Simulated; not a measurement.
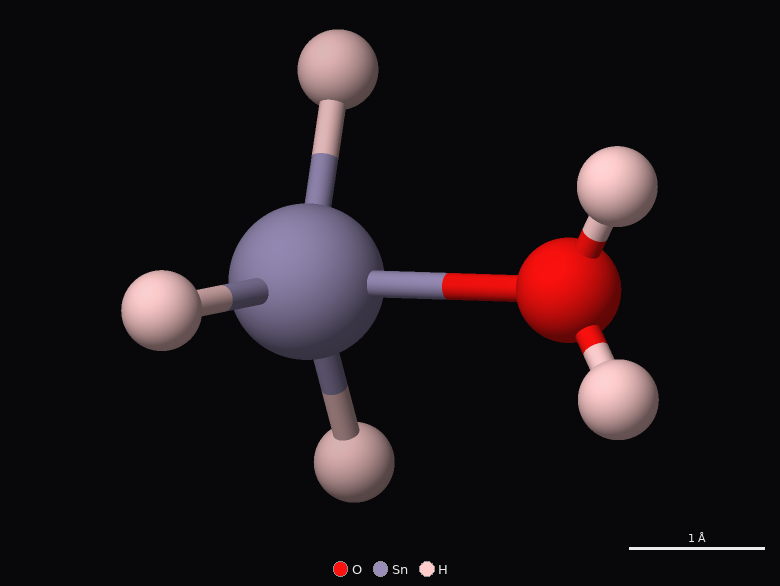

Ball-and-stick drawing of a structure.

State: charge +1, singlet. Computed geometry: PBE-D4/def2-SVP optimisation. No frequency run is at hand to confirm it as a minimum.

Identify the structure.

The species is H5OSn(+).

Timing: a run of the calculation behind this (7 atoms in its input) took 7.5 s on 2 threads of Intel Xeon 6975P-C. The host was shared with other jobs. The program was a development build.
